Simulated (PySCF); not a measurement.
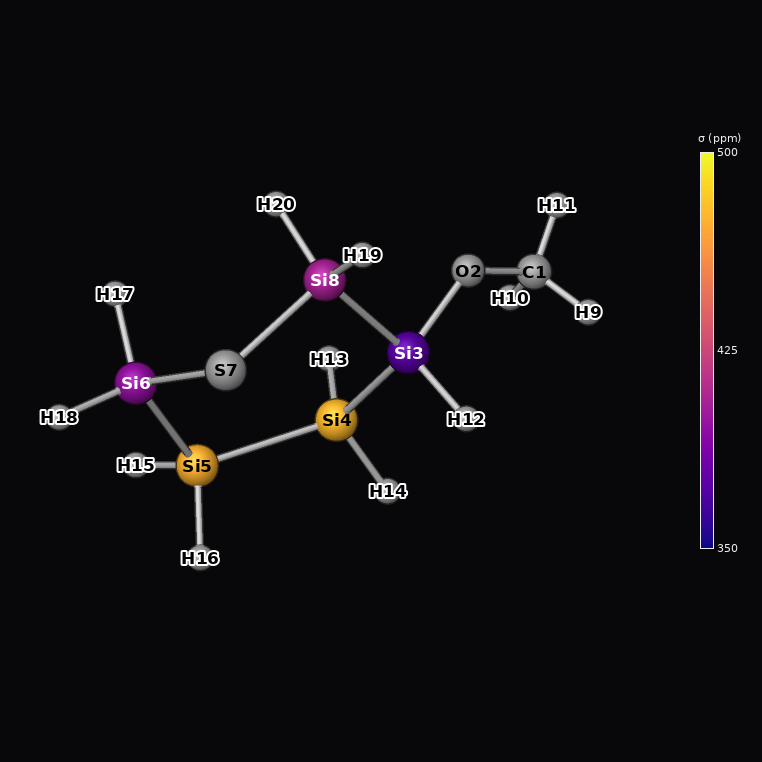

Atoms are coloured by their isotropic NMR shieldings (Si only, the others grey). Computed geometry: GFN2-xTB optimisation. No frequency run is at hand to confirm it as a minimum. Method: GIAO PBE0/pcSseg-1 NMR shielding, non-relativistic, gas phase (PySCF 2.14.0).

Give the isotropic NMR shieldings of the Si atoms atom by atom.

| atom | σ (ppm) |
| --- | --- |
| Si3 | 374.0 |
| Si4 | 477.4 |
| Si5 | 474.5 |
| Si6 | 396.9 |
| Si8 | 405.8 |

The geometry is semi-empirical. Around Si such bond lengths and angles can be off by a tenth of an ångström or more and by several degrees, and values that hang on the shape move with them.

The PBE0/pcSseg-1 NMR shielding run behind this (20 atoms in its input) took 1.7 min of wall time on one thread of Arm Neoverse N1, with a peak memory of 1.1 GiB. The host was shared, so the time is rough.
